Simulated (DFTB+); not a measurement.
Single-point calculation of C2H10O2Si2

System: C2H10O2Si2, SMILES C[SiH2]C[SiH](O)O.
Method: GFN2-xTB, R-SCC, dispersion built in, COSMO solvent ch2cl2 (DFTB+ 25.1).

The geometry: force field.

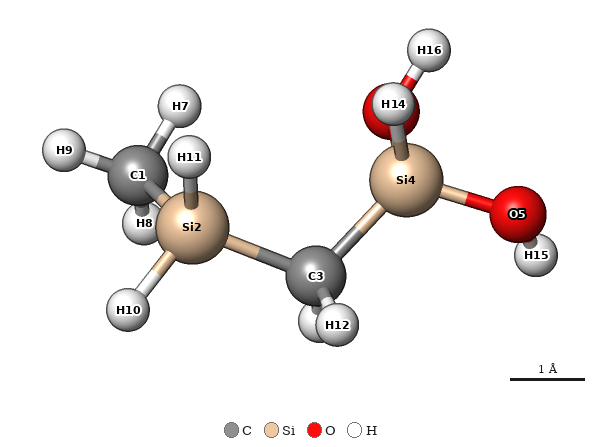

The structure (ball-and-stick view, seen at a tilt; atoms are numbered from 1 in the order of the input).

### Summary

| quantity | value |
| --- | --- |
| outcome | converged |
| Mermin free energy | −21.041812 hartree |
| solvation energy | −0.011584 hartree |
| basis functions | 44 |
| HOMO | −10.70 eV |
| LUMO | −4.25 eV |
| dipole moment | 2.92 D |
| hardware | 1 thread of Intel Xeon (Granite Rapids), 32 GiB of memory available, shared host |
| wall time | 1 s |
| peak memory | 0.071 GiB |

### Notes

Settings chosen away from the usual ones: angular_grid.

### Input (dftb_in.hsd)
```
Geometry = GenFormat {
  16 C
  C Si O H
     1  1     -1.248000     -1.832700     -0.588000
     2  2     -0.128200     -1.375300      0.768300
     3  1      1.128500     -0.123900      0.305000
     4  2      0.427500      1.535300      0.179700
     5  3      1.468900      2.731200     -0.019100
     6  3     -0.671200      1.667100     -1.113000
     7  4     -1.909500     -0.936600     -0.853700
     8  4     -0.718500     -2.070500     -1.510200
     9  4     -1.946800     -2.600000     -0.271300
    10  4      0.585800     -2.621200      1.168700
    11  4     -0.886100     -0.960400      2.003500
    12  4      1.955700     -0.091100      1.108700
    13  4      1.607700     -0.371900     -0.634200
    14  4     -0.457700      1.857300      1.408600
    15  4      1.989700      2.689100     -0.812800
    16  4     -1.220900      2.481000     -1.096100
}
Hamiltonian = xTB {
  Method = "GFN2-xTB"
  Charge = 0
  Solvation = Cosmo {
    Solvent = fromName {
      "ch2cl2"
    }
    RadiiScaling = {
      C = 1.1
      Si = 1.1
      O = 1.1
      H = 1.1
    }
    AngularGrid = 302
    FreeEnergyShift [kcal/mol] = 0.0
    Solver = DomainDecomposition {
      MaxMoment = 10
      Accuracy = 1e-08
    }
  }
}
Options = {
  WriteResultsTag = Yes
}
ParserOptions = {
  ParserVersion = 14
}
```

Launched with:
```bash
dftb+ > output.log
```

### Output
```
|  DFTB+ development version (commit: a23bfb2)

Reading input file 'dftb_in.hsd'
Parser version: 14

--------------------------------------------------------------------------------

Processed input in HSD format written to 'dftb_pin.hsd'

Starting initialization...
--------------------------------------------------------------------------------
OpenMP threads:              1
Chosen random seed:          222996528
Current stacksize:           unlimited
Mode:                        Static calculation
Self consistent charges:     Yes
SCC-tolerance:                 0.100000E-04
Max. scc iterations:                    100
Shell resolved Hubbard:      Yes
Spin polarisation:           No
Nr. of up electrons:            19.000000
Nr. of down electrons:          19.000000
Periodic boundaries:         No
Electronic solver:           Relatively robust
Mixer:                       Broyden mixer
Mixing parameter:                  0.200000
Nr. of chrg. vec. in memory:            100
Max. SCC-cycles:                        100
tblite library version:      0.3.0
-> parametrization:          GFN2-xTB
-> repulsion:                Yes
-> dispersion:               Yes
-> halogen bonding:          No
-> electrostatics:           Yes
   -> isotropic:             Yes
   -> anisotropic:           Yes
   -> third-order:           Yes
Electronic temperature:              0.950045E-03 H      0.258520E-01 eV
Initial charges:             Set automatically (system chrg:   0.000E+00)
Included shells:             C:  s, p
                            Si:  s, p, d
                             O:  s, p
                             H:  s
Solvation:                   conductor like screening model
Dielectric constant:           7.000000E+00
Free energy shift:             0.000000E+00 H      0.000000E+00 eV
Grid points:                   4.832000E+03 total           302 per atom
Solver:                      domain decomposition
SASA model:                  No
Solvated fields rescaled:    Yes
Extra options:
                             Mulliken analysis

--------------------------------------------------------------------------------

***  Geometry step: 0

 iSCC Total electronic   Diff electronic      SCC error
    1   -0.20849386E+02    0.00000000E+00    0.14753960E+01
    2   -0.21150605E+02   -0.20849386E+02    0.96458995E+00
    3   -0.21218928E+02   -0.30121952E+00    0.43272871E+00
    4   -0.21242693E+02   -0.68322536E-01    0.24557495E+00
    5   -0.21225777E+02   -0.23765526E-01    0.24925710E+00
    6   -0.21241180E+02    0.16915987E-01    0.68457341E-01
    7   -0.21241464E+02   -0.15402363E-01    0.32343796E-01
    8   -0.21241620E+02   -0.28393389E-03    0.19244913E-01
    9   -0.21241884E+02   -0.15676225E-03    0.10059099E-01
   10   -0.21241935E+02   -0.26343520E-03    0.48518560E-02
   11   -0.21241944E+02   -0.51206396E-04    0.23104949E-02
   12   -0.21241938E+02   -0.89808843E-05    0.17073129E-02
   13   -0.21241925E+02    0.57806153E-05    0.76451283E-03
   14   -0.21241917E+02    0.13048601E-04    0.30604796E-03
   15   -0.21241919E+02    0.86364876E-05    0.17606958E-03
   16   -0.21241922E+02   -0.28050616E-05    0.11206625E-03
   17   -0.21241922E+02   -0.22159529E-05    0.58805034E-04
   18   -0.21241922E+02   -0.16306207E-06    0.12434690E-04
   19   -0.21241921E+02    0.14267146E-06    0.71752056E-05

Total Energy:                      -21.0418117708 H         -572.5768 eV
Extrapolated to 0K:                -21.0418117708 H         -572.5768 eV
Total Mermin free energy:          -21.0418117708 H         -572.5768 eV
Force related energy:              -21.0418117708 H         -572.5768 eV

Cavity information written to dftbp.cosmo

--------------------------------------------------------------------------------
--------------------------------------------------------------------------------
SCC                                    +       0.98 ( 99.0%)       0.98 ( 99.1%)
--------------------------------------------------------------------------------
Missing                                +       0.01 (  1.0%)       0.01 (  0.9%)
Total                                  =       0.99 (100.0%)       0.99 (100.0%)
--------------------------------------------------------------------------------
```

### File detailed.out
```
Fermi distribution function

Calculation with static geometry

********************************************************************************
 iSCC Total electronic   Diff electronic      SCC error
   19   -0.21241921E+02    0.14267146E-06    0.71752056E-05
********************************************************************************

 Total charge:    -0.00000000

 Atomic gross charges (e)
 Atom           Charge
    1      -0.19974718
    2       0.48144186
    3      -0.25460177
    4       0.61015026
    5      -0.52202498
    6      -0.58049821
    7       0.01228818
    8       0.03842487
    9       0.03194818
   10      -0.11830265
   11      -0.11194854
   12       0.01074942
   13       0.04063127
   14      -0.11863192
   15       0.35475916
   16       0.32536203

Nr. of electrons (up):     38.00000000
Atom populations (up)
 Atom       Population
    1       4.19974718
    2       3.51855814
    3       4.25460177
    4       3.38984974
    5       6.52202498
    6       6.58049821
    7       0.98771182
    8       0.96157513
    9       0.96805182
   10       1.11830265
   11       1.11194854
   12       0.98925058
   13       0.95936873
   14       1.11863192
   15       0.64524084
   16       0.67463797

l-shell populations (up)
 Atom Sh.   l       Population
    1   1   0       1.05463787
    1   2   1       3.14510930
    2   1   0       1.39985386
    2   2   1       1.89862028
    2   3   2       0.22008400
    3   1   0       1.07164223
    3   2   1       3.18295954
    4   1   0       1.29356163
    4   2   1       1.63037300
    4   3   2       0.46591510
    5   1   0       1.69674514
    5   2   1       4.82527983
    6   1   0       1.73720901
    6   2   1       4.84328919
    7   1   0       0.98771182
    8   1   0       0.96157513
    9   1   0       0.96805182
   10   1   0       1.11830265
   11   1   0       1.11194854
   12   1   0       0.98925058
   13   1   0       0.95936873
   14   1   0       1.11863192
   15   1   0       0.64524084
   16   1   0       0.67463797

Orbital populations (up)
 Atom Sh.   l   m       Population  Label
    1   1   0   0       1.05463787  s
    1   2   1  -1       1.03508519  p_y
    1   2   1   0       1.06198225  p_z
    1   2   1   1       1.04804187  p_x
    2   1   0   0       1.39985386  s
    2   2   1  -1       0.60511078  p_y
    2   2   1   0       0.64732078  p_z
    2   2   1   1       0.64618872  p_x
    2   3   2  -2       0.04344104  d_xy
    2   3   2  -1       0.06233191  d_yz
    2   3   2   0       0.03074019  d_z2
    2   3   2   1       0.01843545  d_xz
    2   3   2   2       0.06513540  d_x2-y2
    3   1   0   0       1.07164223  s
    3   2   1  -1       1.10537289  p_y
    3   2   1   0       1.01404664  p_z
    3   2   1   1       1.06354001  p_x
    4   1   0   0       1.29356163  s
    4   2   1  -1       0.58916531  p_y
    4   2   1   0       0.51370386  p_z
    4   2   1   1       0.52750383  p_x
    4   3   2  -2       0.12135902  d_xy
    4   3   2  -1       0.11234831  d_yz
    4   3   2   0       0.04491305  d_z2
    4   3   2   1       0.12312792  d_xz
    4   3   2   2       0.06416679  d_x2-y2
    5   1   0   0       1.69674514  s
    5   2   1  -1       1.67719589  p_y
    5   2   1   0       1.54179551  p_z
    5   2   1   1       1.60628844  p_x
    6   1   0   0       1.73720901  s
    6   2   1  -1       1.54807384  p_y
    6   2   1   0       1.69031666  p_z
    6   2   1   1       1.60489869  p_x
    7   1   0   0       0.98771182  s
    8   1   0   0       0.96157513  s
    9   1   0   0       0.96805182  s
   10   1   0   0       1.11830265  s
   11   1   0   0       1.11194854  s
   12   1   0   0       0.98925058  s
   13   1   0   0       0.95936873  s
   14   1   0   0       1.11863192  s
   15   1   0   0       0.64524084  s
   16   1   0   0       0.67463797  s

Fermi level:                        -0.2747244448 H           -7.4756 eV
Band energy:                       -19.7987694984 H         -538.7519 eV
TS:                                  0.0000000000 H            0.0000 eV
Band free energy (E-TS):           -19.7987694984 H         -538.7519 eV
Extrapolated E(0K):                -19.7987694984 H         -538.7519 eV
Input / Output electrons (q):     38.0000000000     38.0000000000

Energy H0:                         -21.3319435406 H         -580.4717 eV
Energy SCC:                          0.1016060890 H            2.7648 eV
Solvation energy:                   -0.0115839617 H           -0.3152 eV
Total Electronic energy:           -21.2419214133 H         -578.0221 eV
Repulsive energy:                    0.2112251056 H            5.7477 eV
Total energy:                      -21.0418117708 H         -572.5768 eV
Extrapolated to 0:                 -21.0418117708 H         -572.5768 eV
Total Mermin free energy:          -21.0418117708 H         -572.5768 eV
Force related energy:              -21.0418117708 H         -572.5768 eV

Non-constrained calculation

SCC converged

Dipole moment:    0.49918552    0.38573087   -0.96037618 au
Dipole moment:    1.26880313    0.98043015   -2.44103297 Debye
```

### File band.out
```
 KPT            1  SPIN            1  KWEIGHT    1.0000000000000000
     1    -21.3774  2.00000
     2    -19.6497  2.00000
     3    -18.4705  2.00000
     4    -17.3147  2.00000
     5    -15.4513  2.00000
     6    -15.2300  2.00000
     7    -14.7332  2.00000
     8    -14.2922  2.00000
     9    -13.3983  2.00000
    10    -13.3061  2.00000
    11    -12.8045  2.00000
    12    -12.5656  2.00000
    13    -12.4939  2.00000
    14    -12.2244  2.00000
    15    -12.0703  2.00000
    16    -11.2504  2.00000
    17    -11.1266  2.00000
    18    -10.9184  2.00000
    19    -10.6984  2.00000
    20     -4.2529  0.00000
    21     -4.0821  0.00000
    22     -4.0169  0.00000
    23     -3.4225  0.00000
    24     -2.6503  0.00000
    25     -2.2037  0.00000
    26     -1.2812  0.00000
    27     -0.8495  0.00000
    28      0.0849  0.00000
    29      2.0721  0.00000
    30      3.1741  0.00000
    31      3.7792  0.00000
    32      3.8225  0.00000
    33      4.4636  0.00000
    34      4.7365  0.00000
    35      6.6035  0.00000
    36      7.0924  0.00000
    37      9.7588  0.00000
    38     10.0223  0.00000
    39     13.7677  0.00000
    40     16.4914  0.00000
    41     17.4687  0.00000
    42     18.7381  0.00000
    43     20.8325  0.00000
    44     26.4316  0.00000
```

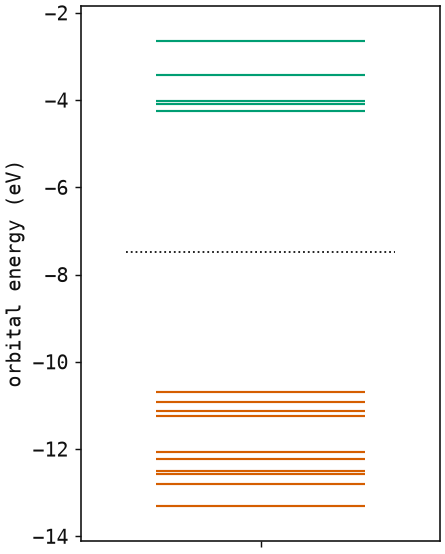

Orbital energies near the frontier; the dotted line parts filled from empty levels, and levels within 0.02 eV of each other stand side by side. Highest filled −10.70 eV, lowest empty −4.25 eV, 6.45 eV apart.
